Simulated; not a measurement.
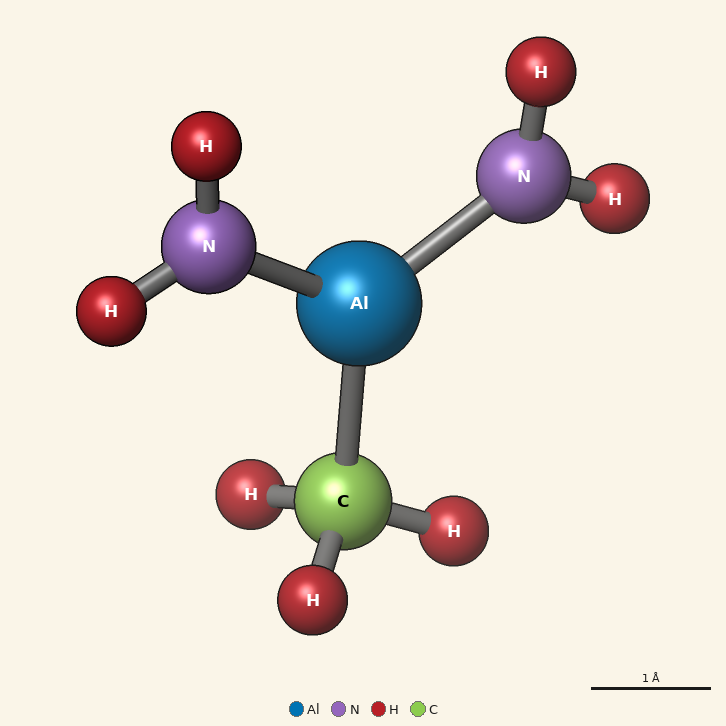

A ball-and-stick model of a molecule. Every bond is drawn as one stick, whatever its order.

The geometry was computed by an optimisation with PBE0-D4/def2-TZVP.

Description:

Formula CH7AlN2. Coordination: 1 Al trigonal planar; 2 N trigonal planar; 1 C tetrahedral.

The parts below concern this one geometry. Atoms keep their numbers from picture to picture.

## Electronic properties

Level of theory: RKS PBE0-D4/def2-TZVPP.

What does the calculation give?

- HOMO energy (Kohn–Sham orbital): −6.75 eV
- LUMO energy (Kohn–Sham orbital): 0.35 eV
- HOMO–LUMO gap: 7.09 eV
- dispersion correction: −14.2 kJ/mol

## Charges

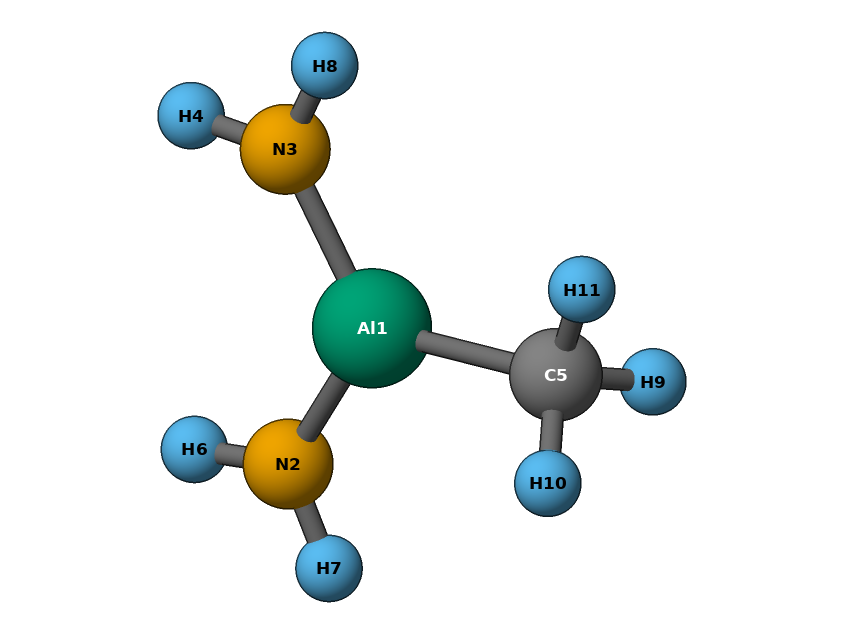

The questions are on Mulliken charges. Level of theory: RKS PBE0-D4/def2-TZVP.

> Which atom carries the highest charge (most positive or least negative)?

Al1 (0.64 e).

> And the lowest?

N2 (−0.68 e).

List the Mulliken charges.

```json
{"atom": "Al1", "value (e)": "0.64"}
{"atom": "N2", "value (e)": "−0.68"}
{"atom": "N3", "value (e)": "−0.67"}
{"atom": "H4", "value (e)": "0.23"}
{"atom": "C5", "value (e)": "−0.62"}
{"atom": "H6", "value (e)": "0.23"}
{"atom": "H7", "value (e)": "0.23"}
{"atom": "H8", "value (e)": "0.23"}
{"atom": "H9", "value (e)": "0.14"}
{"atom": "H10", "value (e)": "0.14"}
{"atom": "H11", "value (e)": "0.14"}
```

## Dipole moment

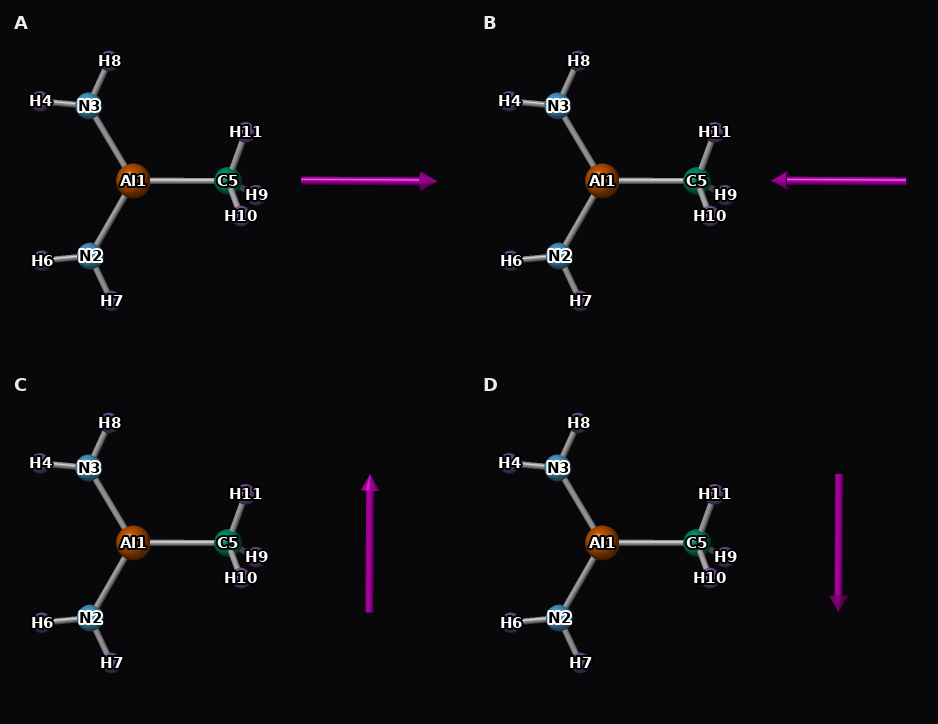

The same molecule four times, each with an arrow. Properties computed with RKS PBE0-D4/def2-TZVP.

> Which arrow points along the dipole moment, from the negative to the positive end?

B. The dipole moment is 0.61 D; it points from the side of H9, H10, H11 to the side of H4, H6 (the outermost atoms at the two ends).

Mulliken values depend strongly on the basis set and can even reverse the polarity of a bond.

Wall time of the runs with 11 atoms in the input: PBE0-D4/def2-TZVPP, 4.6 s; PBE0-D4/def2-TZVP, 77 s; PBE0-D4/def2-TZVP vibrational analysis, 3.4 min. They ran on 4 threads of Intel Xeon at 2.5 GHz. Launch command: `dft run in.yaml --threads 4 --pin off --events-out ev --progress --plain --max-ram 9574MiB`. Each time covers all that its run computed. The hosts were shared, so the times are rough. The program was a development build.
